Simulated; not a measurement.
# Dielectric response of LiBr (001) films, part 2 of 5

How well do thin rocksalt LiBr (001) films screen a perpendicular field?

Plane-wave DFT, r2SCAN, built-in PAW.

So far. Step 2 (Relaxing the film, 6 atoms, units 3): The gap is 5.68 eV, with the valence edge 6.91 eV and the conduction edge 1.23 eV under the upper vacuum level.

## (3) Single point on the relaxed film, 6 atoms, units 3

The film was relaxed beforehand; a single point on the relaxed positions gives its levels and potential.

File input.yaml:

```yaml
crystal:
  lattice:
    - [3.8890873, 0.0, 0.0]
    - [0.0, 3.8890873, 0.0]
    - [0.0, 0.0, 23.5]
  atoms:
    - { symbol: Li, position: [0.5, 0.5, 0.3895865931] }
    - { symbol: Br, position: [0.0, 0.0, 0.3816693849] }
    - { symbol: Li, position: [0.0, 0.0, 0.4999999998] }
    - { symbol: Br, position: [0.5, 0.5, 0.5] }
    - { symbol: Li, position: [0.5, 0.5, 0.6104134067] }
    - { symbol: Br, position: [0.0, 0.0, 0.6183306155] }
kpoints:
  mp_grid: { grid: [8, 8, 1] }
hamiltonian:
  xc: r2scan
scf:
  occupations: { method: fixed }
  convergence: { dr2_threshold: 1.0e-09 }
efield:
  axis: 3
  dipole_correction: true
  ramp_position: 0.97
  ramp_width: 0.06
output:
  eigenvalues: true
  write_potential: true
  write_density: true
  volumetric_format: npy
```

The run is started by

```console
> dft run input.yaml --threads 4 --pin off --max-ram 8192MiB --backend cpu --events-out ev --progress --plain --runs-dir out
```

Numbers of over 12 decimals in the logs are rounded to 6 here.

Log:

```text
[...]
Crystal: 6 atoms, lattice volume = 355.438 Å³
Basis set: ecut = 500 eV, 8949 PW (Γ), exchange–correlation on 120×120×720 points (64 copies of the dense FFT grid, shifted against one another)
Bands: 21, of which v1, the nominal top of the filled ones, is band 15 counted from 1 (14 counted from 0)
Symmetry: 8 space group operations
k-points: 15 of 64
[...]
SCF iter   1: F=—  HF=-9004.020585 eV  |F-HF|=—  |Δ(HF+E_count)|=         —  Δρ=1.47e-3  dr2=1.13e-2  dr2_τ=8.10e-3  ethr=1.77e-3  p=-0.000 e·Å  D=-3.20e-9 V/Å  ΔV_dip=0.00 eV  dr2_dipole=4.23e-10  V_vac-E_F(+/−)=7.10/7.10 eV  ⟨swp⟩=6.3  Hψ=1728  notcnv=0  defer=52
[...]
SCF iter  10: F=-9004.079538 eV  HF=-9004.079538 eV  |F-HF|=1.82e-12  |Δ(HF+E_count)|=  1.40e-10  Δρ=1.94e-8  dr2=3.33e-12  dr2_τ=8.77e-14  ethr=1.00e-12  p=0.000 e·Å  D=4.57e-9 V/Å  ΔV_dip=-0.00 eV  dr2_dipole=5.06e-16  V_vac-E_F(+/−)=6.91/6.91 eV  ⟨swp⟩=2.9  Hψ=878  notcnv=0
SCF 1 converged in 10 iterations: F = -9004.079538 eV  dr2 = 3.33e-12
[...]
SCF converged after 10 iterations
[...]
Free energy (F): -9004.079538 eV
[...]
Internal energy: -9004.079538 eV  (E = F + TS)
E sigma→0 (E₀):  -9004.079538 eV
Fermi energy:    -3.902051 eV
Dipole field:    D = -0.000000 V/Å  (p = -0.000000 e·Å, saw-weighted, corrected)
Work function:   Φ+ = 6.9119 eV   Φ− = 6.9119 eV
[...]
--- Band table (eV; the first three rows and the last of 15) ---
  k-point 0: bands = [... 11 lower, -4.2440, -4.2193, -3.9760, -3.9760, 1.7789, 2.2673, 3.0941, 3.5278, ... 2 higher]
  k-point 1: bands = [... 11 lower, -4.2579, -4.1976, -4.0886, -3.9559, 2.0870, 2.3856, 3.2529, 3.6170, ... 2 higher]
  k-point 2: bands = [... 11 lower, -4.4005, -4.1728, -4.0806, -3.9166, 2.5972, 2.7416, 3.3561, 3.7541, ... 2 higher]
  k-point 14: bands = [... 11 lower, -5.2690, -5.2690, -4.4531, -4.4446, 3.1977, 3.5746, 3.8047, 4.3367, ... 2 higher]
```

Wall time 20 s (4 threads of Arm Neoverse N1, shared host); peak memory 1.1 GiB.

This step gave:

```
dipole along the normal : -3.56e-8 e·Å
```

Running mean over 2.75 Å of the planar mean; the ramp of the sawtooth is left out. Table of electron's electrostatic potential energy less the highest filled level by z:

| z (Å) | electron's electrostatic potential energy less the highest filled level (eV) |
| --- | --- |
| 4 | 6.91 |
| 5 | 6.91 |
| 6 | 6.88 |
| 7 | 6.09 |
| 8 | 1.45 |
| 9 | -0.232 |
| 10 | -0.399 |
| 11 | -0.499 |
| 12 | -0.491 |
| 13 | -0.500 |
| 14 | -0.331 |
| 15 | 0.0984 |
| 16 | 4.06 |
| 17 | 6.74 |
| 18 | 6.90 |
| 19 | 6.91 |
| 20 | 6.91 |

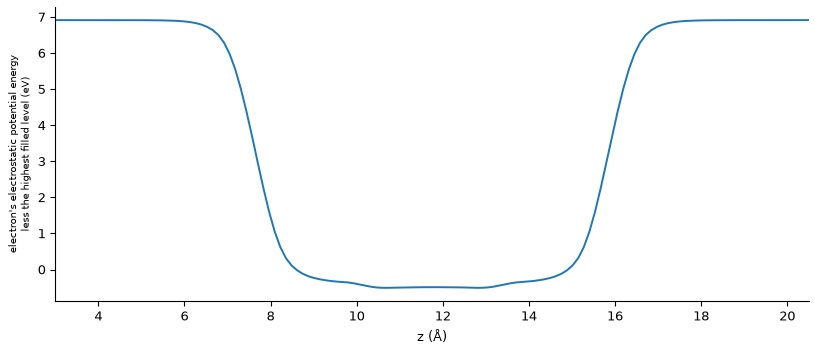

Electron's electrostatic potential energy less the highest filled level against z.

The gap is 5.68 eV, with the valence edge 6.91 eV and the conduction edge 1.23 eV under the upper vacuum level.

## (4) Atoms held, 6 atoms, units 3, field 0.1 V/Å

A sawtooth potential applies the field, turning back in the middle of the vacuum. With the dipole correction the typed value is the field outside the slab. The induced dipole is small, so the SCF threshold is tight.

Edit input.yaml of step 3 so:

```diff
@@ -18,3 +18,3 @@
   occupations: { method: fixed }
-  convergence: { dr2_threshold: 1.0e-09 }
+  convergence: { dr2_threshold: 1.0e-10 }
 efield:
@@ -24,4 +24,4 @@
   ramp_width: 0.06
+  amplitude: 0.1
 output:
-  eigenvalues: true
   write_potential: true
```

Log:

```text
[...]
Crystal: 6 atoms, lattice volume = 355.438 Å³
Basis set: ecut = 500 eV, 8949 PW (Γ), exchange–correlation on 120×120×720 points (64 copies of the dense FFT grid, shifted against one another)
Bands: 21, of which v1, the nominal top of the filled ones, is band 15 counted from 1 (14 counted from 0)
Symmetry: 8 space group operations
k-points: 15 of 64
[...]
SCF iter   1: F=—  HF=-9004.028105 eV  |F-HF|=—  |Δ(HF+E_count)|=         —  Δρ=1.61e-3  dr2=2.39e-2  dr2_τ=8.10e-3  ethr=1.77e-3  p=-0.000 e·Å  D=-2.88e-7 V/Å  ΔV_dip=0.00 eV  dr2_dipole=5.77e-3  V_vac-E_F(+/−)=7.87/5.73 eV  ⟨swp⟩=6.5  Hψ=1683  notcnv=0  defer=52
[...]
SCF iter  11: F=-9004.082038 eV  HF=-9004.082038 eV  |F-HF|=1.09e-11  |Δ(HF+E_count)|=  5.46e-11  Δρ=7.46e-9  dr2=3.48e-13  dr2_τ=1.44e-14  ethr=1.00e-12  p=0.050 e·Å  D=2.55e-2 V/Å  ΔV_dip=-0.60 eV  dr2_dipole=1.90e-14  V_vac-E_F(+/−)=7.57/6.03 eV  ⟨swp⟩=3.2  Hψ=892  notcnv=0
SCF 1 converged in 11 iterations: F = -9004.082038 eV  dr2 = 3.48e-13
[...]
SCF converged after 11 iterations
[...]
Free energy (F): -9004.082038 eV
[...]
Internal energy: -9004.082038 eV  (E = F + TS)
E sigma→0 (E₀):  -9004.082038 eV
Fermi energy:    -3.822974 eV
Dipole field:    D = 0.025453 V/Å  (p = 0.049996 e·Å, saw-weighted, corrected)
Work function:   not extracted (applied field tilts the vacuum); planar V_es + V_field profile in the machine report
[...]
--- Band table (eV; the first three rows and the last of 15) ---
  k-point 0: bands = [... 11 lower, -4.2605, -4.2132, -3.9575, -3.9575, 1.7294, 2.2838, 2.8604, 3.5243, ... 2 higher]
  k-point 1: bands = [... 11 lower, -4.2475, -4.2162, -4.0806, -3.9352, 2.0087, 2.4347, 3.0179, 3.6078, ... 2 higher]
  k-point 2: bands = [... 11 lower, -4.4049, -4.1616, -4.1088, -3.8867, 2.4824, 2.8324, 3.3357, 3.5080, ... 2 higher]
  k-point 14: bands = [... 11 lower, -5.2601, -5.2601, -4.5360, -4.3626, 3.1710, 3.5984, 3.8035, 4.3326, ... 2 higher]
```

Elapsed: 21 s, on 4 threads; peak memory 1.1 GiB; 83 s of CPU time.

This step gave:

| Property | Result |
| --- | --- |
| gap on the k-mesh | 5.552 eV |
| dipole along the normal | 0.05000 e·Å |

The dipole is 0.0500 e·Å, and the gap on the mesh 5.552 eV.

## (5) Single point, 6 atoms, units 3, field -0.1 V/Å

Edit input.yaml of step 4 so:

```diff
@@ -24,3 +24,3 @@
   ramp_width: 0.06
-  amplitude: 0.1
+  amplitude: -0.1
 output:
```

Log:

```text
[...]
Crystal: 6 atoms, lattice volume = 355.438 Å³
Basis set: ecut = 500 eV, 8949 PW (Γ), exchange–correlation on 120×120×720 points (64 copies of the dense FFT grid, shifted against one another)
Bands: 21, of which v1, the nominal top of the filled ones, is band 15 counted from 1 (14 counted from 0)
Symmetry: 8 space group operations
k-points: 15 of 64
[...]
k-point 0: bands = [... 11 lower, -4.2605, -4.2132, -3.9575, -3.9575, 1.7294, 2.2838, 2.8604, 3.5243, ... 2 higher]
  k-point 1: bands = [... 11 lower, -4.2475, -4.2162, -4.0806, -3.9352, 2.0087, 2.4347, 3.0179, 3.6078, ... 2 higher]
  k-point 2: bands = [... 11 lower, -4.4049, -4.1616, -4.1088, -3.8867, 2.4824, 2.8324, 3.3357, 3.5080, ... 2 higher]
  k-point 14: bands = [... 11 lower, -5.2601, -5.2601, -4.5360, -4.3626, 3.1710, 3.5984, 3.8035, 4.3326, ... 2 higher]
[key lines of the parts left out:]
SCF converged after 11 iterations
Free energy (F): -9004.082038 eV
Fermi energy:    -3.822974 eV
Dipole field:    D = -0.025453 V/Å  (p = -0.049996 e·Å, saw-weighted, corrected)
```

It took 21 s on 4 threads; peak memory 1.1 GiB; 82 s of CPU time.

The dipole is -0.0500 e·Å, and the gap on the mesh 5.552 eV.

## (6) Response with the atoms held, 6 atoms, units 3

This step: plane-wave DFT, r2SCAN, built-in PAW; response to a field along the normal, atoms held.

The two fields give this film's response with the atoms held: the electronic part.

This step gave:

```yaml
equivalent_conductor_thickness_p_eps_0ae: 5.981 Å
distance_between_the_outer_atoms: 5.562 Å
thickness: 8.25 Å
```

Local field over the applied field, running mean. From the potentials at -0.1 and 0.1 V/Å; running mean over 2.75 Å, taken twice. The local field over applied field by z:

| z (Å) | local field over applied field |
| --- | --- |
| 5 | 0.986 |
| 6 | 0.920 |
| 7 | 0.756 |
| 8 | 0.534 |
| 9 | 0.368 |
| 10 | 0.308 |
| 11 | 0.309 |
| 12 | 0.312 |
| 13 | 0.306 |
| 14 | 0.326 |
| 15 | 0.438 |
| 16 | 0.646 |
| 17 | 0.850 |
| 18 | 0.964 |
| 19 | 0.995 |

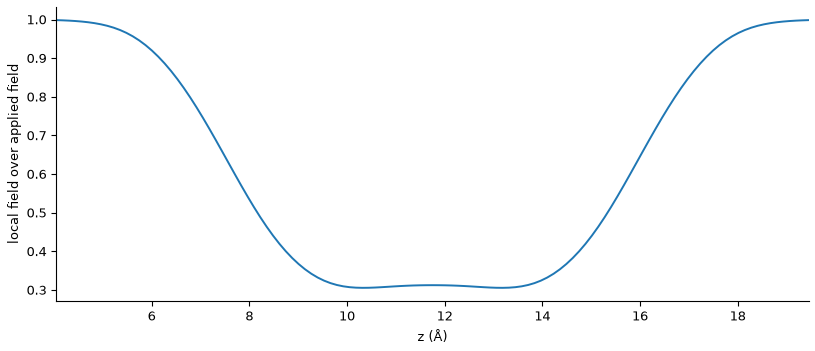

Local field over applied field against z.

The induced electron density oscillates, so the rows of the table below give means over windows of 1 Å about each position, cut where the curve ends. Its maxima inside the range that stand out by 2 % of the span (Å: e/Å³ per V/Å): 8.0: 0.00343, 11.0: 0.00159, 13.7: 0.00183. Its minima: 9.8: -0.00183, 12.5: -0.00159, 15.5: -0.00343.

Electrons, planar mean, per unit field. Induced electron density against z; means over each step:

| z (Å) | induced electron density (e/Å³ per V/Å) |
| --- | --- |
| 5 | 1.5e-5 |
| 6 | 1.7e-4 |
| 7 | 0.00128 |
| 8 | 0.00283 |
| 9 | -1.2e-5 |
| 10 | -0.00117 |
| 11 | 0.00118 |
| 12 | -5.7e-4 |
| 13 | -2.6e-4 |
| 14 | 0.00112 |
| 15 | -0.00157 |
| 16 | -0.00245 |
| 17 | -5.0e-4 |
| 18 | -5.2e-5 |
| 19 | -4.5e-6 |

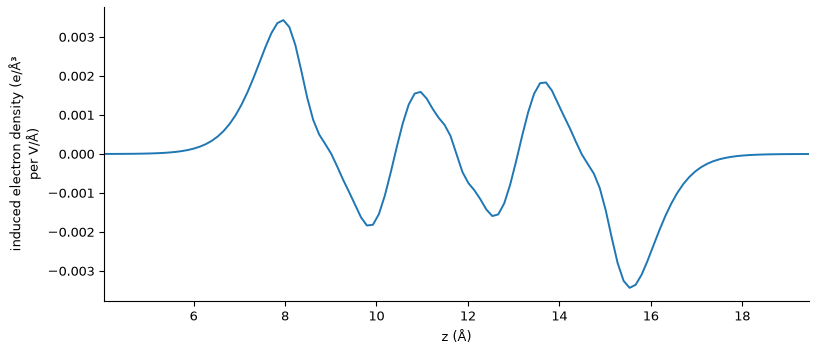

Induced electron density against z.

By hand: between -0.1 and 0.1 V/Å the dipole changes by 0.09999 e·Å, a slope of 0.5000 e·Å²/V. A perfect conductor of thickness t has p = ε₀AEt, so t = 180.95 × 0.5000 / 15.125 = 5.98 Å (e/ε₀ = 180.95 V·Å, A in Å²).

The induced dipole is that of a conductor 5.98 Å thick.

## (7) Field on, atoms free, 6 atoms, field 0.05 V/Å

This step: plane-wave DFT, r2SCAN, built-in PAW.

Now the atoms may follow the field. A weak field makes forces of meV/Å to tens of meV/Å, so the force tolerance is set well below the usual one.

Edit input.yaml of step 5 so:

```diff
@@ -24,3 +24,6 @@
   ramp_width: 0.06
-  amplitude: -0.1
+  amplitude: 0.05
+relax:
+  f_tol: 0.0006
+  max_steps: 70
 output:
```

Log:

```text
[...]
Crystal: 6 atoms, lattice volume = 355.438 Å³
Basis set: ecut = 500 eV, 8949 PW (Γ), exchange–correlation on 120×120×720 points (64 copies of the dense FFT grid, shifted against one another)
Bands: 21, of which v1, the nominal top of the filled ones, is band 15 counted from 1 (14 counted from 0)
Symmetry: 8 space group operations
k-points: 15 of 64
[...]
SCF iter   1: F=—  HF=-9004.022475 eV  |F-HF|=—  |Δ(HF+E_count)|=         —  Δρ=1.51e-3  dr2=1.45e-2  dr2_τ=8.10e-3  ethr=1.77e-3  p=-0.000 e·Å  D=-3.20e-9 V/Å  ΔV_dip=0.00 eV  dr2_dipole=1.44e-3  V_vac-E_F(+/−)=7.48/6.41 eV  ⟨swp⟩=6.5  Hψ=1748  notcnv=0  defer=55
[...]
SCF iter   9: F=-9004.080163 eV  HF=-9004.080163 eV  |F-HF|=1.76e-10  |Δ(HF+E_count)|=   2.07e-9  Δρ=9.05e-8  dr2=3.21e-11  dr2_τ=1.93e-12  ethr=1.00e-12  p=0.025 e·Å  D=1.27e-2 V/Å  ΔV_dip=-0.30 eV  dr2_dipole=3.44e-15  V_vac-E_F(+/−)=7.24/6.47 eV  ⟨swp⟩=7.6  Hψ=1663  notcnv=0
SCF 1 converged in 9 iterations: F = -9004.080163 eV  dr2 = 3.21e-11
[...]
relax step   1: F+E_penalty+E_count = -9004.08016311 eV  Δ(F+E_penalty+E_count) = +0.000e0 eV  max|allowed force component| = 1.927e-2 eV/Å  Δτ_max = 0.0000 Å  (9 SCF iters, accepted)
[...]
SCF iter   8: F=-9004.079839 eV  HF=-9004.079839 eV  |F-HF|=2.40e-10  |Δ(HF+E_count)|=   1.67e-9  Δρ=1.59e-7  dr2=7.45e-11  dr2_τ=3.23e-12  ethr=1.00e-12  p=0.043 e·Å  D=2.21e-2 V/Å  ΔV_dip=-0.52 eV  dr2_dipole=4.51e-12  V_vac-E_F(+/−)=7.15/6.60 eV  ⟨swp⟩=7.2  Hψ=1600  notcnv=0
SCF 2 converged in 8 iterations: F = -9004.079839 eV  dr2 = 7.45e-11
relax step   2: F+E_penalty+E_count = -9004.07983887 eV  Δ(F+E_penalty+E_count) = +3.242e-4 eV  max|allowed force component| = 3.269e-2 eV/Å  Δτ_max = 0.0168 Å  (8 SCF iters, rejected (line search))
SCF iter   1: F=—  HF=-9004.079263 eV  |F-HF|=—  |Δ(HF+E_count)|=         —  Δρ=1.13e-4  dr2=3.30e-4  dr2_τ=1.90e-3  ethr=1.72e-5  p=0.043 e·Å  D=2.21e-2 V/Å  ΔV_dip=-0.52 eV  dr2_dipole=1.76e-4  V_vac-E_F(+/−)=7.15/6.60 eV  ⟨swp⟩=5.3  Hψ=851  notcnv=0  defer=60
[...]
SCF iter   8: F=-9004.080374 eV  HF=-9004.080374 eV  |F-HF|=5.46e-11  |Δ(HF+E_count)|=  6.02e-10  Δρ=7.25e-8  dr2=1.58e-11  dr2_τ=5.94e-13  ethr=1.00e-12  p=0.033 e·Å  D=1.69e-2 V/Å  ΔV_dip=-0.40 eV  dr2_dipole=1.19e-12  V_vac-E_F(+/−)=7.23/6.55 eV  ⟨swp⟩=7.0  Hψ=1575  notcnv=0
SCF 3 converged in 8 iterations: F = -9004.080374 eV  dr2 = 1.58e-11
relax step   3: F+E_penalty+E_count = -9004.08037375 eV  Δ(F+E_penalty+E_count) = -2.106e-4 eV  max|allowed force component| = 2.331e-3 eV/Å  Δτ_max = 0.0060 Å  (8 SCF iters, accepted)
[...]
relax step   4: F+E_penalty+E_count = -9004.08037593 eV  Δ(F+E_penalty+E_count) = -2.186e-6 eV  max|allowed force component| = 1.039e-3 eV/Å  Δτ_max = 0.0008 Å  (6 SCF iters, accepted)
SCF iter   1: F=—  HF=-9004.080396 eV  |F-HF|=—  |Δ(HF+E_count)|=         —  Δρ=7.50e-6  dr2=5.58e-7  dr2_τ=7.30e-7  ethr=2.54e-8  p=0.033 e·Å  D=1.70e-2 V/Å  ΔV_dip=-0.40 eV  dr2_dipole=3.53e-8  V_vac-E_F(+/−)=7.23/6.56 eV  ⟨swp⟩=2.0  Hψ=808  notcnv=0  defer=52
[...]
SCF iter   5: F=-9004.080377 eV  HF=-9004.080377 eV  |F-HF|=2.69e-10  |Δ(HF+E_count)|=   1.14e-9  Δρ=1.35e-7  dr2=6.62e-11  dr2_τ=1.74e-12  ethr=1.00e-12  p=0.033 e·Å  D=1.70e-2 V/Å  ΔV_dip=-0.40 eV  dr2_dipole=6.98e-12  V_vac-E_F(+/−)=7.23/6.56 eV  ⟨swp⟩=7.0  Hψ=1596  notcnv=0
SCF 5 converged in 5 iterations: F = -9004.080377 eV  dr2 = 6.62e-11
relax step   5: F+E_penalty+E_count = -9004.08037679 eV  Δ(F+E_penalty+E_count) = -8.550e-7 eV  max|allowed force component| = 2.974e-4 eV/Å  Δτ_max = 0.0009 Å  (5 SCF iters, accepted)
NSCF: frozen V_eff on 15 k-points
[...]
SCF iter   3: F=-9004.080377 eV  HF=-9004.080377 eV  |F-HF|=1.82e-12  |Δ(HF+E_count)|=  1.42e-10  Δρ=1.23e-8  dr2=6.57e-13  dr2_τ=2.16e-14  ethr=1.00e-12  p=0.033 e·Å  D=1.70e-2 V/Å  ΔV_dip=-0.40 eV  dr2_dipole=1.92e-14  V_vac-E_F(+/−)=7.23/6.56 eV  ⟨swp⟩=5.1  Hψ=1434  notcnv=0
SCF 6 converged in 3 iterations: F = -9004.080377 eV  dr2 = 6.57e-13
[...]
SCF converged after 3 iterations
[...]
Free energy (F): -9004.080377 eV
[...]
Internal energy: -9004.080377 eV  (E = F + TS)
E sigma→0 (E₀):  -9004.080377 eV
Fermi energy:    -3.899955 eV
Dipole field:    D = 0.017019 V/Å  (p = 0.033429 e·Å, saw-weighted, corrected)
Work function:   not extracted (applied field tilts the vacuum); planar V_es + V_field profile in the machine report
[...]
--- Forces (eV/Å), atoms counted from 1 ---
  atom   1  Li    -0.00000000    -0.00000000    -0.00000896
  atom   2  Br     0.00000000     0.00000000     0.00004809
  atom   3  Li     0.00000000     0.00000000     0.00008331
  atom   4  Br     0.00000000     0.00000000     0.00023028
  atom   5  Li    -0.00000000     0.00000000    -0.00026352
  atom   6  Br     0.00000000     0.00000000     0.00010406
  max |Σ_I F_I| component: 1.93e-4 eV/Å
--- Band table (eV; the first three rows and the last of 15) ---
  k-point 0: bands = [... 11 lower, -4.2437, -4.2184, -3.9759, -3.9759, 1.7741, 2.2661, 3.0428, 3.5258, ... 2 higher]
  k-point 1: bands = [... 11 lower, -4.2579, -4.1973, -4.0880, -3.9557, 2.0793, 2.3878, 3.2020, 3.6129, ... 2 higher]
  k-point 2: bands = [... 11 lower, -4.4005, -4.1720, -4.0804, -3.9162, 2.5850, 2.7494, 3.3533, 3.6945, ... 2 higher]
  k-point 14: bands = [... 11 lower, -5.2694, -5.2694, -4.4536, -4.4421, 3.1961, 3.5753, 3.8030, 4.3369, ... 2 higher]
--- Relaxed structure (5 steps of the walk, 4 accepted, 0 SCFs on fresh bases) ---
  F+E_penalty+E_count = -9004.08037679 eV   max|allowed force component| = 2.974e-4 eV/Å
  atoms:
    - { symbol: Li, position: [0.5, 0.5, 0.389650] }
    - { symbol: Br, position: [-3.2083903977540524e-19, 0.0, 0.381396] }
    - { symbol: Li, position: [2.691895681755219e-19, 0.0, 0.500229] }
    - { symbol: Br, position: [0.5, 0.5, 0.499930] }
    - { symbol: Li, position: [0.5, 0.5, 0.610627] }
    - { symbol: Br, position: [-1.9200527314723502e-19, 0.0, 0.618167] }
```

It took 60 s on 4 threads; peak memory 1.2 GiB; 3.9 min of CPU time.

The steps of the relaxation:

| step | energy less that of the first step (eV) | largest force component (eV/Å) |
| --- | --- | --- |
| 1 | 0.0000 | 0.0193 |
| 2 | 0.0003 | 0.0327 |
| 3 | -0.0002 | 0.0023 |
| 4 | -0.0002 | 0.0010 |
| 5 | -0.0002 | 0.0003 |

Relaxation step 2 was tried and not accepted.

Forces are held to the 8 operations that the run works with; a distortion that breaks them can't arise in this run.

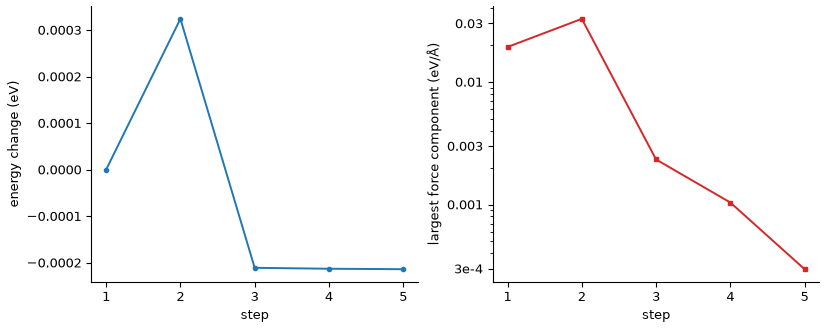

Energy and largest force along the relaxation.

Final coordinates:

```cif
data_structure
_symmetry_space_group_name_H-M 'P 1'
_symmetry_Int_Tables_number 1
_cell_length_a 3.8891
_cell_length_b 3.8891
_cell_length_c 23.5000
_cell_angle_alpha 90.000
_cell_angle_beta 90.000
_cell_angle_gamma 90.000
_cell_volume 355.44
loop_
_atom_site_label
_atom_site_type_symbol
_atom_site_fract_x
_atom_site_fract_y
_atom_site_fract_z
_atom_site_occupancy
Li1 Li 0.50000 0.50000 0.38965 1
Br2 Br 0.00000 0.00000 0.38140 1
Li3 Li 0.00000 0.00000 0.50023 1
Br4 Br 0.50000 0.50000 0.49993 1
Li5 Li 0.50000 0.50000 0.61063 1
Br6 Br 0.00000 0.00000 0.61817 1
```

Numbers from this step:

```yaml
gap_on_the_k_mesh: 5.674 eV
dipole_along_the_normal: 0.03343 e·Å
```

The relaxation took 5 steps and lowered the energy by 2.1e-4 eV; the largest force on the free atoms ends at 3.0e-4 eV/Å.

The dipole is 0.0334 e·Å, and the gap on the mesh 5.674 eV.

(Part 2 of 5 ends here.)

[Logs are printed without paths, hosts, clocks, repeated set-up lines and the standing remarks that a program may print on its own settings, such as how far it seeks lower states.]

[Hosts, paths, dates, database ids (printed as entryN), source tags and the programs' standing remarks are cut or masked in the printed files.]

[Maps of the electrostatic potential energy from the program leave out the sawtooth potential of an applied field or a dipole correction, so their vacuum need not be flat; planar profiles and work functions include it.]
